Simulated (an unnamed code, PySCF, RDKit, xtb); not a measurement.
# Which structure has the formula BH2OF?, part 2 of 3

Only the formula BH2OF is given. Aim: find the structure of lowest free energy at 298.15 K, then its properties.

xtb, the unnamed code and PySCF; isolated molecules. The steps go on from the part before.

### 7 Are they minima? Harmonic frequencies

The lowest few in one piece go on as finalists. Harmonic vibrations at B3LYP-D3(BJ)/def2-SVP test each finalist and give the zero-point energy and the thermal terms. The first, c938a:

input.yaml

```yaml
basis:
  gaussian:
    orbitals: def2-SVP
crystal:
  periodic: [false, false, false]
  atoms:
    - symbol: B
      position_ang: [-1.035013, 1.122738, 1.592918]
    - symbol: F
      position_ang: [-0.704031, -0.087140, 2.048249]
    - symbol: O
      position_ang: [-0.349024, 2.207540, 1.993403]
    - symbol: H
      position_ang: [0.366167, 2.001635, 2.613066]
    - symbol: H
      position_ang: [-1.948784, 1.243335, 0.822805]
hamiltonian:
  xc: {name: B3LYP}
  dispersion: d3bj
scf:
  lower_state_search: "off"
phonons: {}
```

Command:

```sh
$ dft run input.yaml --threads 1 --pin off --max-ram 2610MiB --events-out events.jsonl --progress --plain --runs-dir runs
```

Output (excerpt; [...] marks lines left out):

```text
Warning: RAYON_NUM_THREADS=1 ignored (pool sized by the plan → 1); use --threads N
Functional definition: B3LYP
  name "B3LYP"
[...]
552 factors; integrals over basis functions are off by at most 3.2e-4 eV
[...]
mean field -5471.61738714 eV, -201.0782301820 hartree, gradient 3.8e-6 eV, S^2 0.000000; 0 other end points of the search recorded, 0 dependent functions left out
[...]
Atom 3 at     0.366167     2.001635     2.613066 Å, force     0.000011    -0.000145     0.000018 eV/Å
Atom 4 at    -1.948784     1.243335     0.822805 Å, force     0.000591    -0.000334     0.000361 eV/Å
Dipole moment:     0.206437     0.059631     0.160842 e Å
Vibrations: 507.04 639.34 934.05 997.29 1107.45 1215.78 1467.67 2679.43 3816.94 cm⁻¹, zero-point energy 0.828523 eV
Checks for a lower state left out: stability, starts, cluster_reference, orbital_swaps, neighbouring_geometries, increment
```

It took 46 s on 1 thread of Intel Xeon at 2.50GHz (Skylake/Cascade Lake), shared host.

### 8 Thermal terms of the finalists

At 298.15 K and 1 atm, ideal gas, rigid rotor and harmonic oscillator:

| label | SMILES | spin | point group | lowest mode (cm⁻¹) | zero-point (kcal/mol) | G − E (kcal/mol) |
| --- | --- | --- | --- | --- | --- | --- |
| c938a | OBF | singlet | Cs | 507 | 19.1 | 3.8 |
| c515 | BOF | singlet | Cs | 435 | 16.5 | 1.1 |

### 9 Energies at the top level

Each finalist gets a single point at CCSD(T)/def2-TZVPP.

c938a, CCSD(T)/def2-TZVPP:

input.yaml: that of step 7 with these lines changed.

```diff
@@ -1,4 +1 @@
-basis:
-  gaussian:
-    orbitals: def2-SVP
 crystal:
@@ -16,7 +13,4 @@
       position_ang: [-1.948784, 1.243335, 0.822805]
-hamiltonian:
-  xc: {name: B3LYP}
-  dispersion: d3bj
-scf:
-  lower_state_search: "off"
-phonons: {}
+basis:
+  gaussian: {orbitals: def2-TZVPP}
+correlation: {method: ccsd_t, frozen_orbitals: {H: 0, F: 1, B: 1, O: 1}}
```

Command:

```sh
$ dft run input.yaml --threads 1 --pin off --max-ram 2610MiB --events-out events.jsonl --progress --plain --runs-dir runs
```

Output (excerpt; [...] marks lines left out):

```text
Warning: RAYON_NUM_THREADS=1 ignored (pool sized by the plan → 1); use --threads N
Functional definition: HF
  name "HF"
[...]
764 factors; integrals over basis functions are off by at most 8.2e-4 eV
[...]
mean field -5451.97304229 eV, -200.3563138241 hartree, gradient 1.3e-6 eV, S^2 0.000000; 0 other end points of the search recorded, 0 dependent functions left out
3 core orbitals not correlated: weight in the atoms' cores, before any rotation towards them, 1.000 or more for the frozen orbitals, at most 0.000 for the correlated occupied ones
reference -5451.97304229 eV, -200.3563138241 hartree; 9, 9 occupied and 109, 109 virtual orbitals, 764 factors
second order -16.03892385 eV of doubles, -0.00000000 eV of singles
cycle   1  -15.92764160 eV  change    1.1e-1 eV  update   8.0e-2
[...]
cycle   9  -16.32216411 eV  change   -5.1e-6 eV  update   1.2e-5
perturbative correction -0.51115923 eV, -0.0187847554 hartree
Total energy: -5468.80636563 eV, -200.9749270470 hartree
```

Run time: 20 s. Hardware: 1 thread of Intel Xeon at 2.50GHz (Skylake/Cascade Lake), shared host; peak memory 0.58 GiB.

### 10 c515 at CCSD(T)/def2-TZVPP

input.yaml

```yaml
crystal:
  periodic: [false, false, false]
  atoms:
    - symbol: B
      position_ang: [0.609411, -0.591256, 0.460215]
    - symbol: F
      position_ang: [-1.348638, 0.614242, 0.459230]
    - symbol: O
      position_ang: [-0.145042, 0.262960, 1.171504]
    - symbol: H
      position_ang: [0.301960, -0.996021, -0.624652]
    - symbol: H
      position_ang: [1.607556, -0.869763, 1.074284]
basis:
  gaussian:
    orbitals: def2-TZVPP
correlation:
  method: ccsd_t
  frozen_orbitals: {H: 0, F: 1, B: 1, O: 1}
```

Command:

```sh
$ dft run input.yaml --threads 1 --pin off --max-ram 2610MiB --events-out events.jsonl --progress --plain --runs-dir runs
```

Output (excerpt; [...] marks lines left out):

```text
Warning: RAYON_NUM_THREADS=1 ignored (pool sized by the plan → 1); use --threads N
[... 2 set-up lines as earlier in the session ...]
[...]
761 factors; integrals over basis functions are off by at most 6.1e-4 eV
[...]
mean field -5445.60626439 eV, -200.1223390518 hartree, gradient 1.8e-6 eV, S^2 0.000000; 0 other end points of the search recorded, 0 dependent functions left out; unrestricted orbitals would lower it
3 core orbitals not correlated: weight in the atoms' cores, before any rotation towards them, 1.000 or more for the frozen orbitals, at most 0.000 for the correlated occupied ones
reference -5445.60626439 eV, -200.1223390518 hartree; 9, 9 occupied and 109, 109 virtual orbitals, 761 factors
second order -16.24667337 eV of doubles, -0.00000000 eV of singles
cycle   1  -16.12433223 eV  change    1.2e-1 eV  update   9.7e-2
[...]
cycle  12  -16.71793788 eV  change   -1.2e-5 eV  update   4.3e-6
perturbative correction -0.62654986 eV, -0.0230252828 hartree
Total energy: -5462.95075214 eV, -200.7597372200 hartree
```

Wall time 21 s (1 thread of Intel Xeon at 2.50GHz (Skylake/Cascade Lake), shared host); peak memory 0.58 GiB.

For c515 the log finds that unrestricted Hartree-Fock orbitals lie lower, a sign to watch the closed-shell reference there.

### 11 Putting it together

Energies in kcal/mol from c938a; G adds the thermal terms to the CCSD(T)/def2-TZVPP energy. The columns left of the relaxed level are at the tight-binding geometries.

| label | SMILES | spin | GFN2-xTB | HF/STO-3G | r2SCAN-D4/def2-SVP | B3LYP-D3(BJ)/def2-SVP | HF/def2-TZVPP | MP2/def2-TZVPP | CCSD(T)/def2-TZVPP | G | share at equilibrium | T1 |
| --- | --- | --- | --- | --- | --- | --- | --- | --- | --- | --- | --- | --- |
| c938a | OBF | singlet | 0.0 | 0.0 | 0.0 | 0.0 | 0.0 | 0.0 | 0.0 | 0.0 | 100.0 % | 0.013 |
| c515 | BOF | singlet | 97.7 | 89.9 | 133.6 | 132.0 | 146.8 | 142.0 | 135.0 | 132.3 | < 0.1 % | 0.018 |

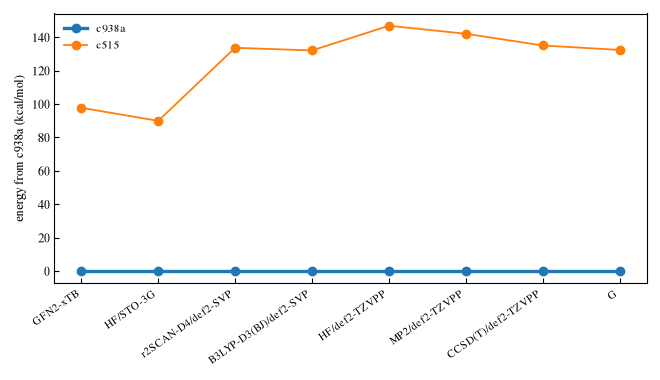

The finalists at each level, measured from c938a.

Lowest found: c938a, `OBF`, a singlet of point group Cs. Bond lengths: B1–F2 1.334 Å, B1–O3 1.345 Å, O3–H4 0.968 Å, B1–H5 1.201 Å. Angles: F2–B1–O3 120.2°, F2–B1–H5 119.9°, O3–B1–H5 119.9°, B1–O3–H4 113.3°.

```xyz
5

B    -1.0350    1.1227    1.5929
F    -0.7040   -0.0871    2.0482
O    -0.3490    2.2075    1.9934
H     0.3662    2.0016    2.6131
H    -1.9488    1.2433    0.8228
```

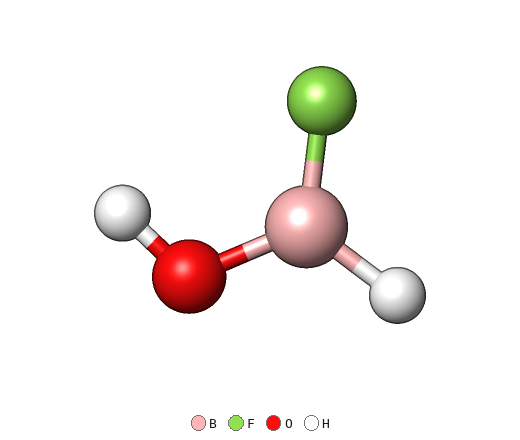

The lowest structure found, seen from a chosen angle (boron pink, fluorine green, oxygen red, hydrogen white).

### 12 Density, orbitals and dipole (PBE0/def2-TZVPD)

input.yaml

```yaml
basis:
  gaussian: {orbitals: def2-TZVPD}
crystal:
  periodic: [false, false, false]
  atoms:
    - symbol: B
      position_ang: [-1.035013, 1.122738, 1.592918]
    - symbol: F
      position_ang: [-0.704031, -0.087140, 2.048249]
    - symbol: O
      position_ang: [-0.349024, 2.207540, 1.993403]
    - symbol: H
      position_ang: [0.366167, 2.001635, 2.613066]
    - symbol: H
      position_ang: [-1.948784, 1.243335, 0.822805]
output: {forces: true, orbitals: {seedname: orbitals}}
hamiltonian: {xc: pbe0}
```

Command:

```sh
$ dft run input.yaml --threads 1 --pin off --max-ram 2610MiB --events-out events.jsonl --progress --plain --runs-dir runs
```

Output (excerpt; [...] marks lines left out):

```text
Warning: RAYON_NUM_THREADS=1 ignored (pool sized by the plan → 1); use --threads N
Functional definition: PBE0
  name "PBE0"
[...]
648 factors; their error is unknown
[...]
mean field -5472.31455281 eV, -201.1038505477 hartree, gradient 5.7e-5 eV, S^2 0.000000; 0 other end points of the search recorded, 0 dependent functions left out
[...]
reference -5472.31459083 eV, -201.1038519450 hartree; 12, 12 occupied and 123, 123 virtual orbitals, 648 factors
Total energy: -5472.31459083 eV, -201.1038519450 hartree
Atom 0 at    -1.035013     1.122738     1.592918 Å, force    -0.141869    -0.031546    -0.111506 eV/Å
Atom 1 at    -0.704031    -0.087140     2.048249 Å, force    -0.039583     0.079374    -0.044719 eV/Å
Atom 2 at    -0.349024     2.207540     1.993403 Å, force     0.201543    -0.054750     0.173996 eV/Å
Atom 3 at     0.366167     2.001635     2.613066 Å, force    -0.191441     0.058984    -0.166467 eV/Å
Atom 4 at    -1.948784     1.243335     0.822805 Å, force     0.171350    -0.052061     0.148695 eV/Å
Dipole moment:     0.163772     0.056649     0.126185 e Å
```

Run time: 5.1 s. Hardware: 1 thread of Intel Xeon at 2.50GHz (Skylake/Cascade Lake), shared host.

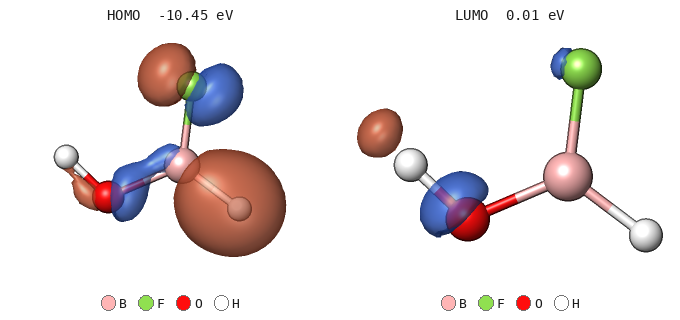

Frontier orbitals of this run, surfaces at ±0.2 Å^-3/2.

### 13 Frequencies after a tight-binding relaxation (GFN2-xTB)

start.xyz

```xyz
5
c938a
B     -1.035013     1.122738     1.592918
F     -0.704031    -0.087140     2.048249
O     -0.349024     2.207540     1.993403
H      0.366167     2.001635     2.613066
H     -1.948784     1.243335     0.822805
```

Command:

```sh
$ xtb start.xyz --gfn 2 --ohess tight
```

Output (excerpt; [...] marks lines left out):

```text
[...]
         ::                     SUMMARY                     ::
         :::::::::::::::::::::::::::::::::::::::::::::::::::::
         :: total energy             -11.148076343574 Eh    ::
         :: gradient norm              0.000423036984 Eh/a0 ::
         :: HOMO-LUMO gap              7.084761584145 eV    ::
         ::.................................................::
         :: SCC energy               -11.208887542511 Eh    ::
         :: -> isotropic ES            0.060582731186 Eh    ::
         :: -> anisotropic ES          0.001213225677 Eh    ::
         :: -> anisotropic XC         -0.003082704066 Eh    ::
         :: -> dispersion             -0.001070637763 Eh    ::
         :: repulsion energy           0.060811198937 Eh    ::
         :: add. restraining           0.000000000000 Eh    ::
         :: total charge               0.000000000000 e     ::
         :::::::::::::::::::::::::::::::::::::::::::::::::::::
[...]
          | TOTAL ENERGY              -11.148076343574 Eh   |
          | TOTAL ENTHALPY            -11.114957536306 Eh   |
          | TOTAL FREE ENERGY         -11.143725886569 Eh   |
          | GRADIENT NORM               0.000423060592 Eh/α |
[...]
```

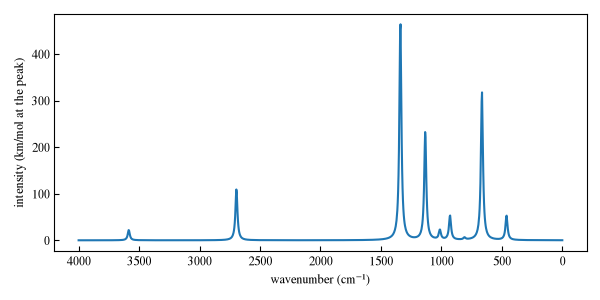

Harmonic infrared spectrum, unscaled, lines broadened by 10 cm⁻¹.

### 14 Electronic excitations (TD-CAM-B3LYP/def2-SVPD)

An in-house driver calls PySCF's response routines at TD-CAM-B3LYP/def2-SVPD; it has no typed input.

Output:

```text
coarse grid: 4504 points
cycle   1  E = -200.9067347789  dE =  2.447e-01  |g| = 6.936e-01  |ddm| = 2.414e+00
cycle   2  E = -200.8692550109  dE =  3.748e-02  |g| = 8.668e-01  |ddm| = 1.092e+00
cycle   3  E = -200.9960433996  dE = -1.268e-01  |g| = 3.931e-02  |ddm| = 5.671e-01
cycle   4  E = -200.9962655677  dE = -2.222e-04  |g| = 2.622e-02  |ddm| = 5.444e-02
cycle   5  E = -200.9963727453  dE = -1.072e-04  |g| = 7.474e-03  |ddm| = 2.080e-02
cycle   6  E = -200.9963827930  dE = -1.005e-05  |g| = 7.060e-04  |ddm| = 6.439e-03
cycle   7  E = -200.9963829392  dE = -1.461e-07  |g| = 6.469e-05  |ddm| = 1.364e-03
final grid: 44768 points
cycle   8  E = -201.0285625088  dE = -2.325e-05  |g| = 1.889e-03  |ddm| = 2.080e-02
cycle   9  E = -201.0285625252  dE = -1.639e-08  |g| = 2.039e-03  |ddm| = 3.001e-03
cycle  10  E = -201.0285631988  dE = -6.735e-07  |g| = 1.674e-04  |ddm| = 1.318e-03
cycle  11  E = -201.0285632056  dE = -6.820e-09  |g| = 5.357e-05  |ddm| = 1.935e-04
cycle  12  E = -201.0285632061  dE = -4.783e-10  |g| = 2.464e-05  |ddm| = 4.842e-05
converged SCF energy = -201.0285632061

Static polarisability (au): isotropic 20.519, principal 16.889 21.162 23.507

Singlet excitations
state   eV       nm        f      main configurations
  1   8.9425    138.6   0.03321   H->L+1 0.90
  2   9.3050    133.2   0.03339   H-1->L 0.87
  3   9.5457    129.9   0.02016   H-2->L+1 0.90
  4   9.7260    127.5   0.00472   H-2->L 0.56, H-1->L+1 0.23, H->L 0.14
  5   9.9151    125.0   0.05536   H->L 0.43, H-2->L 0.31, H-1->L+1 0.17
  6  10.1361    122.3   0.16601   H-1->L+1 0.51, H->L 0.39
  7  10.8087    114.7   0.17513   H->L+2 0.94
  8  10.9766    113.0   0.00366   H-1->L+2 0.80, H-1->L 0.09

Triplet excitations (Tamm-Dancoff, eV): 7.9192 8.3181 8.9491
```

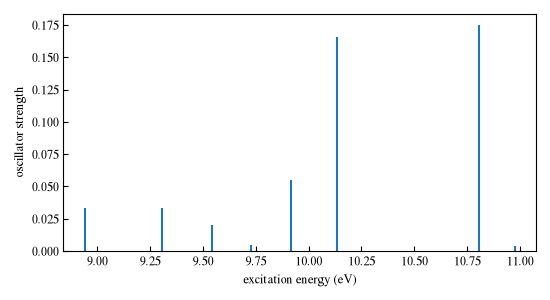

Vertical excitations as sticks.

The roots found:

| excited state | energy (eV) | strength |
| --- | --- | --- |
| 1 | 8.943 | 0.0332 |
| 2 | 9.305 | 0.0334 |
| 3 | 9.546 | 0.0202 |
| 4 | 9.726 | 0.0047 |
| 5 | 9.915 | 0.0554 |
| 6 | 10.136 | 0.1660 |
| 7 | 10.809 | 0.1751 |
| 8 | 10.977 | 0.0037 |

### 15 NMR shieldings (GIAO PBE0/pcSseg-1)

An in-house driver calls PySCF's response routines at GIAO PBE0/pcSseg-1; it has no typed input.

Output:

```text
coarse grid: 4504 points
cycle   1  E = -200.8854989609  dE =  2.521e-01  |g| = 7.052e-01  |ddm| = 1.766e+00
cycle   2  E = -200.8010035179  dE =  8.450e-02  |g| = 1.007e+00  |ddm| = 8.721e-01
cycle   3  E = -200.9677101256  dE = -1.667e-01  |g| = 6.545e-02  |ddm| = 5.205e-01
cycle   4  E = -200.9683300931  dE = -6.200e-04  |g| = 3.712e-02  |ddm| = 5.236e-02
cycle   5  E = -200.9685239113  dE = -1.938e-04  |g| = 6.179e-03  |ddm| = 1.973e-02
cycle   6  E = -200.9685306017  dE = -6.690e-06  |g| = 1.053e-03  |ddm| = 4.441e-03
final grid: 44768 points
cycle   7  E = -200.9988393164  dE = -2.658e-05  |g| = 6.069e-03  |ddm| = 1.038e-02
cycle   8  E = -200.9988306945  dE =  8.622e-06  |g| = 9.440e-03  |ddm| = 7.165e-03
cycle   9  E = -200.9988451962  dE = -1.450e-05  |g| = 2.970e-04  |ddm| = 4.482e-03
cycle  10  E = -200.9988452139  dE = -1.774e-08  |g| = 1.002e-04  |ddm| = 2.784e-04
cycle  11  E = -200.9988452159  dE = -1.932e-09  |g| = 3.735e-05  |ddm| = 7.185e-05
cycle  12  E = -200.9988452161  dE = -1.943e-10  |g| = 1.024e-05  |ddm| = 2.460e-05
converged SCF energy = -200.9988452161

GIAO shielding tensors (ppm)
atom      isotropic    diamagn.    paramagn.     s11        s22        s33       span
  0 B       75.946     195.602    -119.656     55.090     82.893     89.853     34.763
  1 F      249.569     472.202    -222.633     79.715    291.151    377.842    298.128
  2 O      193.981     386.207    -192.226     62.856    254.061    265.026    202.169
  3 H       26.753      30.029      -3.276     22.092     22.695     35.472     13.380
  4 H       27.144      29.161      -2.017     24.746     26.294     30.392      5.647
```

Isotropic shieldings, averaged over atoms that the bond graph makes equivalent (absolute, not shifts):

| atoms | shielding (ppm) |
| --- | --- |
| B1 | 75.9 |
| F2 | 249.6 |
| O3 | 194.0 |
| H4 | 26.75 |
| H5 | 27.14 |

### 16 The cation at the same geometry (PBE0/def2-TZVPD)

input.yaml

```yaml
crystal:
  periodic: [false, false, false]
  atoms:
    - {symbol: B, position_ang: [-1.035013, 1.122738, 1.592918]}
    - {symbol: F, position_ang: [-0.704031, -0.087140, 2.048249]}
    - {symbol: O, position_ang: [-0.349024, 2.207540, 1.993403]}
    - {symbol: H, position_ang: [0.366167, 2.001635, 2.613066]}
    - {symbol: H, position_ang: [-1.948784, 1.243335, 0.822805]}
basis:
  gaussian: {orbitals: def2-TZVPD}
total_charge: 1
magnetization: {spin_polarized: true, initial_magnetization: 1}
hamiltonian: {xc: pbe0}
```

Command:

```sh
$ dft run input.yaml --threads 1 --pin off --max-ram 2610MiB --events-out events.jsonl --progress --plain --runs-dir runs
```

Output (excerpt; [...] marks lines left out):

```text
Warning: RAYON_NUM_THREADS=1 ignored (pool sized by the plan → 1); use --threads N
[... 2 set-up lines as earlier in the session ...]
[...]
648 factors; their error is unknown
[...]
mean field -5458.98003154 eV, -200.6138159296 hartree, gradient 2.1e-5 eV, S^2 0.762931; 4 other end points of the search recorded, 0 dependent functions left out
reference -5458.98006167 eV, -200.6138170366 hartree; 12, 11 occupied and 123, 124 virtual orbitals, 648 factors
Total energy: -5458.98006167 eV, -200.6138170366 hartree
```

Run time: 19 s. Hardware: 1 thread of Intel Xeon at 2.50GHz (Skylake/Cascade Lake), shared host.

Difference from the parent: 13.33 eV.

### 17 The anion at the same geometry (PBE0/def2-TZVPD)

input.yaml

```yaml
basis:
  gaussian:
    orbitals: def2-TZVPD
crystal:
  periodic: [false, false, false]
  atoms:
    - {symbol: B, position_ang: [-1.035013, 1.122738, 1.592918]}
    - {symbol: F, position_ang: [-0.704031, -0.087140, 2.048249]}
    - {symbol: O, position_ang: [-0.349024, 2.207540, 1.993403]}
    - {symbol: H, position_ang: [0.366167, 2.001635, 2.613066]}
    - {symbol: H, position_ang: [-1.948784, 1.243335, 0.822805]}
scf:
  lower_state_search: off
magnetization:
  spin_polarized: true
  initial_magnetization: 1
total_charge: -1
hamiltonian:
  xc: pbe0
```

Command:

```sh
$ dft run input.yaml --threads 1 --pin off --max-ram 2610MiB --events-out events.jsonl --progress --plain --runs-dir runs
```

Output (excerpt; [...] marks lines left out):

```text
Warning: RAYON_NUM_THREADS=1 ignored (pool sized by the plan → 1); use --threads N
[... 2 set-up lines as earlier in the session ...]
[...]
648 factors; their error is unknown
[...]
a density is far from that of the atoms, so the factors are made again for it
936 factors; integrals over basis functions are off by at most 8.5e-4 eV
mean field -5471.47986431 eV, -201.0731763112 hartree, gradient 2.7e-6 eV, S^2 0.750082; 0 other end points of the search recorded, 0 dependent functions left out
reference -5471.47988906 eV, -201.0731772206 hartree; 13, 12 occupied and 122, 123 virtual orbitals, 936 factors
Total energy: -5471.47988906 eV, -201.0731772206 hartree
Checks for a lower state left out: stability, starts, cluster_reference, orbital_swaps, neighbouring_geometries, increment
```

Wall time 10 s (1 thread of Intel Xeon at 2.50GHz (Skylake/Cascade Lake), shared host).

Parent less the species with the added electron: -0.83 eV. The extra electron isn't bound at this geometry, so the number measures the basis, not the molecule.

### 18 The triplet at the same geometry (PBE0/def2-TZVPD)

input.yaml

```yaml
crystal:
  periodic: [false, false, false]
  atoms:
    - {symbol: B, position_ang: [-1.035013, 1.122738, 1.592918]}
    - {symbol: F, position_ang: [-0.704031, -0.087140, 2.048249]}
    - {symbol: O, position_ang: [-0.349024, 2.207540, 1.993403]}
    - {symbol: H, position_ang: [0.366167, 2.001635, 2.613066]}
    - {symbol: H, position_ang: [-1.948784, 1.243335, 0.822805]}
basis:
  gaussian: {orbitals: def2-TZVPD}
magnetization: {spin_polarized: true, initial_magnetization: 2}
hamiltonian: {xc: {name: PBE0}}
```

Command:

```sh
$ dft run input.yaml --threads 1 --pin off --max-ram 2610MiB --events-out events.jsonl --progress --plain --runs-dir runs
```

Output (excerpt; [...] marks lines left out):

```text
Warning: RAYON_NUM_THREADS=1 ignored (pool sized by the plan → 1); use --threads N
[... 2 set-up lines as earlier in the session ...]
[...]
648 factors; their error is unknown
[...]
mean field -5464.37234767 eV, -200.8119798923 hartree, gradient 2.4e-5 eV, S^2 2.005176; 4 other end points of the search recorded, 0 dependent functions left out
reference -5464.37238386 eV, -200.8119812224 hartree; 13, 11 occupied and 122, 124 virtual orbitals, 648 factors
Total energy: -5464.37238386 eV, -200.8119812224 hartree
```

Wall time 26 s (1 thread of Intel Xeon at 2.50GHz (Skylake/Cascade Lake), shared host).

It lies 7.94 eV above the singlet.

### 19 Stability of the closed-shell solution (PBE0/def2-SVP)

job.py

```python
# OBF
from pyscf import gto, dft

molecule = gto.Mole()
molecule.atom = [
    ('B', (-1.035013, 1.122738, 1.592918)),
    ('F', (-0.704031, -0.087140, 2.048249)),
    ('O', (-0.349024, 2.207540, 1.993403)),
    ('H', (0.366167, 2.001635, 2.613066)),
    ('H', (-1.948784, 1.243335, 0.822805)),
]
molecule.basis = 'def2-svp'
molecule.charge = 0
molecule.verbose = 3
molecule.max_memory = 1860
molecule.build()

mf = dft.RKS(molecule)
mf.xc = 'pbe0'
mf = mf.density_fit(auxbasis='def2-universal-jkfit')
mf.grids.level = 3
mf.max_cycle = 100
mf.kernel()
if not mf.converged:
    mf = mf.newton().run(mf.mo_coeff, mf.mo_occ)

etot = mf.e_tot
print('E = %.10f Eh' % etot)
mo_i, mo_e, stable_i, stable_e = mf.stability(internal=True, external=True, return_status=True)
print('stable: internal', stable_i, 'external', stable_e)
```

Command:

```sh
$ OMP_NUM_THREADS=1 python job.py
```

Output:

```text
converged SCF energy = -200.86076874421
E = -200.8607687442 Eh
<class 'pyscf.df.df_jk.DFRKS'> wavefunction is stable in the internal stability analysis
<class 'pyscf.df.df_jk.DFRKS'> wavefunction is stable in the real -> complex stability analysis
<class 'pyscf.df.df_jk.DFRKS'> wavefunction is stable in the RHF/RKS -> UHF/UKS stability analysis
stable: internal True external True
```

[end of part 2 of 3]
